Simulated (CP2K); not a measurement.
# UB3LYP/6-31G(d) (spherical functions) run of CH (SMILES [CH])

Aim: the vertical doublet–quartet gap of CH at UB3LYP/6-31G* (spherical functions), from 2 runs. 

The results are computed with CP2K 2026.2.

2 further runs of the same task are left out: 2 set aside as unsound or not needed.

## Step 1: The structure to begin with

CH: 2 atoms, total charge 0, spin state doublet. As SMILES, `[CH]`. Geometry: relaxed at PBE0-D4/def2-TZVP.

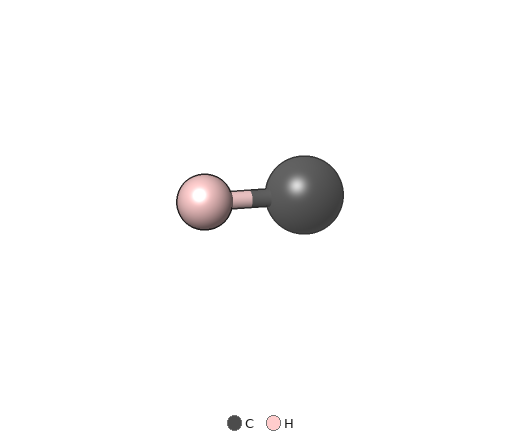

The structure, seen from a chosen angle (carbon dark grey, hydrogen pink).

## Step 2: The energy at UB3LYP/6-31G(d) (spherical functions)

qs.inp

```
&GLOBAL
  PROJECT_NAME qs
  RUN_TYPE ENERGY
  PRINT_LEVEL MEDIUM
&END

&FORCE_EVAL
  METHOD QS
  &DFT
    BASIS_SET_FILE_NAME ./6_31gs.basis
    POTENTIAL_FILE_NAME POTENTIAL
    MULTIPLICITY 2
    LSD T
    &QS
      METHOD GAPW
      EPS_DEFAULT 1.0E-10
    &END
    &MGRID
      CUTOFF 280
      REL_CUTOFF 50
      NGRIDS 4
    &END
    &POISSON
      PERIODIC NONE
      POISSON_SOLVER WAVELET
    &END
    &SCF
      SCF_GUESS ATOMIC
      EPS_SCF 1.0E-07
      MAX_SCF 80
      ADDED_MOS 5
      &DIAGONALIZATION
        ALGORITHM STANDARD
      &END
      &MIXING
        METHOD DIRECT_P_MIXING
        ALPHA 0.4
      &END
    &END
    &XC
      &XC_FUNCTIONAL
        &HYB_GGA_XC_B3LYP
        &END
      &END
      &HF
        FRACTION 0.2
        &SCREENING
          EPS_SCHWARZ 1.0E-10
        &END
        &MEMORY
          MAX_MEMORY 1050
        &END
      &END
    &END
    &PRINT
      &MOMENTS
        PERIODIC F
        REFERENCE COM
        MAX_MOMENT 1
      &END
      &MO ON
        ENERGIES T
        OCCUPATION_NUMBERS T
        NDIGITS 6
        &EACH
          QS_SCF 0
        &END
        ADD_LAST NUMERIC
      &END
      &LOWDIN ON
      &END
      &HIRSHFELD OFF
      &END
      &MO_MOLDEN ON
        NDIGITS 8
      &END
    &END
  &END
  &SUBSYS
    &CELL
      ABC 11.1 11.1 11.1
      PERIODIC NONE
    &END
    &COORD
      C      5.550000     5.550000     4.988770
      H      5.550000     5.550000     6.111230
    &END
    &KIND C
      BASIS_SET 6-31Gs
      POTENTIAL ALL
      LEBEDEV_GRID 194
      RADIAL_GRID 100
    &END
    &KIND H
      BASIS_SET 6-31Gs
      POTENTIAL ALL
      LEBEDEV_GRID 194
      RADIAL_GRID 100
    &END
  &END
&END
```

The run is started by

```bash
OMP_NUM_THREADS=1 cp2k.psmp qs.inp > qs.out
```

Output:

```text
CP2K| version string:                                       CP2K version 2026.2
[...]
 GLOBAL| Method name                                                        CP2K
[...]
 GLOBAL| Run type                                                         ENERGY
[...]
 DFT| Spin unrestricted (spin-polarized) Kohn-Sham calculation               UKS
 DFT| Multiplicity                                                             2
[...]
 DFT| Charge                                                                   0
[...]
 FUNCTIONAL| HYB_GGA_XC_B3LYP:
[...]
 QS| Method:                                                                GAPW
[...]
 QS| Density cutoff [a.u.]:                                                140.0
[...]
 QS| Relative density cutoff [a.u.]:                                        25.0
[...]
                             - Atoms:                                          2
[...]
                             - Spherical basis functions:                     16
[...]
 Number of electrons:                                                          4
[...]
     1 P_Mix/Diag. 0.40E+00    2.1     0.21397877       -38.4280270505 -3.84E+01
[...]
    13 DIIS/Diag.  0.54E-07    1.7     0.00000008       -38.4775664358 -2.98E-13
  *** SCF run converged in    13 steps ***
[...]
  Overlap energy of the core charge distribution:               0.00000037513655
  Self energy of the core charge distribution:                -30.52322057792060
  Core Hamiltonian energy:                                     -7.16033467312036
  Hartree energy:                                              12.95736907647845
  Exchange-correlation energy:                                 -1.71548389294803
  Hartree-Fock Exchange energy:                                -1.08640645098978
[...]
  Ideal and single determinant S**2 :                    0.750000       0.752146
[...]
                     Mulliken Population Analysis
 #  Atom  Element  Kind  Atomic population (alpha,beta) Net charge  Spin moment
       1     C        1         3.580308     2.542731    -0.123039     1.037577
       2     H        2         0.419692     0.457269     0.123039    -0.037577
 # Total charge and spin        4.000000     3.000000     0.000000     1.000000
[...]
  Dipole moment [Debye]
    X= -0.6638420E-10 Y= -0.6582322E-10 Z=  0.1407264E+01  Total=      1.4072638
 ENERGY| Total FORCE_EVAL ( QS ) energy [hartree]            -38.477566435839492
[...]
```

Wall time 24 s (1 thread of Arm Neoverse V2, shared host); peak memory 0.96 GiB.

## Step 3: The quartet at the same level

molecule.xyz

```xyz
2

C      0.000000     0.000000    -0.004060
H      0.000000     0.000000     1.118400
```

qs.inp

```
&GLOBAL
    PROJECT_NAME qs
    RUN_TYPE ENERGY
    PRINT_LEVEL MEDIUM
&END GLOBAL

&FORCE_EVAL
    METHOD QS
    &DFT
        BASIS_SET_FILE_NAME ./6_31gs.basis
        POTENTIAL_FILE_NAME POTENTIAL
        CHARGE 0
        MULTIPLICITY 4
        SPIN_POLARIZED T
        ! Quickstep
        &QS
            METHOD GAPW
            EPS_DEFAULT 1.0E-10
        &END QS
        ! plane-wave cutoff in Ry
        &MGRID
            CUTOFF 280
            REL_CUTOFF 50
            NGRIDS 4
        &END MGRID
        &POISSON
            PERIODIC NONE
            POISSON_SOLVER WAVELET
        &END POISSON
        &SCF
            SCF_GUESS ATOMIC
            EPS_SCF 1.0E-06
            MAX_SCF 30
            &OT ON
                MINIMIZER DIIS
                PRECONDITIONER FULL_ALL
            &END OT
            &OUTER_SCF
                EPS_SCF 1.0E-06
                MAX_SCF 10
            &END OUTER_SCF
        &END SCF
        &XC
            &XC_FUNCTIONAL
                &HYB_GGA_XC_B3LYP
                &END HYB_GGA_XC_B3LYP
            &END XC_FUNCTIONAL
            &HF
                FRACTION 0.2
                &SCREENING
                    EPS_SCHWARZ 1.0E-10
                    SCREEN_ON_INITIAL_P F
                &END SCREENING
                &INTERACTION_POTENTIAL
                    POTENTIAL_TYPE COULOMB
                &END INTERACTION_POTENTIAL
                &MEMORY
                    MAX_MEMORY 1050
                &END MEMORY
            &END HF
        &END XC
        ! extra output
        &PRINT
            &MOMENTS
                PERIODIC F
                REFERENCE COM
                MAX_MOMENT 1
            &END MOMENTS
            &MO_CUBES
                NLUMO 3
                NHOMO -1
                WRITE_CUBE F
            &END MO_CUBES
            &LOWDIN ON
            &END LOWDIN
            &HIRSHFELD OFF
            &END HIRSHFELD
        &END PRINT
    &END DFT
    ! structure
    &SUBSYS
        &CELL
            ABC [angstrom] 11.1 11.1 11.1
            PERIODIC NONE
        &END CELL
        &TOPOLOGY
            COORD_FILE_NAME molecule.xyz
            COORD_FILE_FORMAT XYZ
            &CENTER_COORDINATES
            &END CENTER_COORDINATES
        &END TOPOLOGY
        &KIND C
            BASIS_SET 6-31Gs
            POTENTIAL ALL
            LEBEDEV_GRID 194
            RADIAL_GRID 100
        &END KIND
        &KIND H
            BASIS_SET 6-31Gs
            POTENTIAL ALL
            LEBEDEV_GRID 194
            RADIAL_GRID 100
        &END KIND
    &END SUBSYS
&END FORCE_EVAL
```

The run is started by

```bash
OMP_NUM_THREADS=1 cp2k.psmp -i qs.inp -o qs.out
```

Output:

```text
CP2K| version string:                                       CP2K version 2026.2
[...]
 GLOBAL| Method name                                                        CP2K
[...]
 GLOBAL| Run type                                                         ENERGY
[...]
 DFT| Spin unrestricted (spin-polarized) Kohn-Sham calculation               UKS
 DFT| Multiplicity                                                             4
[...]
 DFT| Charge                                                                   0
[...]
 FUNCTIONAL| HYB_GGA_XC_B3LYP:
[...]
 QS| Method:                                                                GAPW
[...]
 QS| Density cutoff [a.u.]:                                                140.0
[...]
 QS| Relative density cutoff [a.u.]:                                        25.0
[...]
                             - Atoms:                                          2
[...]
                             - Spherical basis functions:                     16
[...]
 Number of electrons:                                                          5
[...]
     1 OT DIIS     0.15E+00    2.1     0.33837251       -36.0223035096 -3.60E+01
[...]
    19 OT DIIS     0.15E+00    1.7     0.00000067       -38.4450024622 -2.31E-10
  *** SCF run converged in    19 steps ***
[...]
  Overlap energy of the core charge distribution:               0.00000037513655
  Self energy of the core charge distribution:                -30.52322057792060
  Core Hamiltonian energy:                                     -7.00059727273671
  Hartree energy:                                              12.81651705624544
  Exchange-correlation energy:                                 -1.74682995219885
  Hartree-Fock Exchange energy:                                -1.10356083961806
[...]
                     Mulliken Population Analysis
 #  Atom  Element  Kind  Atomic population (alpha,beta) Net charge  Spin moment
       1     C        1         4.559385     1.656711    -0.216095     2.902674
       2     H        2         0.440615     0.343289     0.216095     0.097326
 # Total charge and spin        5.000000     2.000000     0.000000     3.000000
[...]
  Dipole moment [Debye]
    X= -0.9535037E-05 Y= -0.1110796E-04 Z=  0.7585220E+00  Total=      0.7585220
[...]
 HOMO - LUMO gap [eV] :   10.582849
 ENERGY| Total FORCE_EVAL ( QS ) energy [hartree]            -38.445002462155458
[...]
```

It took 35 s on 1 thread of Arm Neoverse V2, shared host; peak memory 0.96 GiB.

## Step 4: What came out

Level: UB3LYP/6-31G* (spherical functions).

| quantity | value |
| --- | --- |
| doublet: total energy | -38.47757 Eh |
| doublet: dipole moment | 1.41 D |
| doublet: HOMO energy (highest over α and β) | -6.68 eV |
| doublet: LUMO energy (lowest over α and β) | -3.59 eV |
| doublet: ⟨S²⟩ | 0.752 |
| quartet: total energy | -38.44500 Eh |
| quartet: dipole moment | 0.76 D |
| quartet: HOMO energy (highest over α and β) | -6.74 eV |
| quartet: LUMO energy (lowest over α and β) | -4.14 eV |
| quartet: ⟨S²⟩ | 3.751 |
| vertical energy of the quartet above the doublet | 0.886 eV |

In words: At this shape the quartet lies 0.89 eV (20.4 kcal/mol) above the doublet.
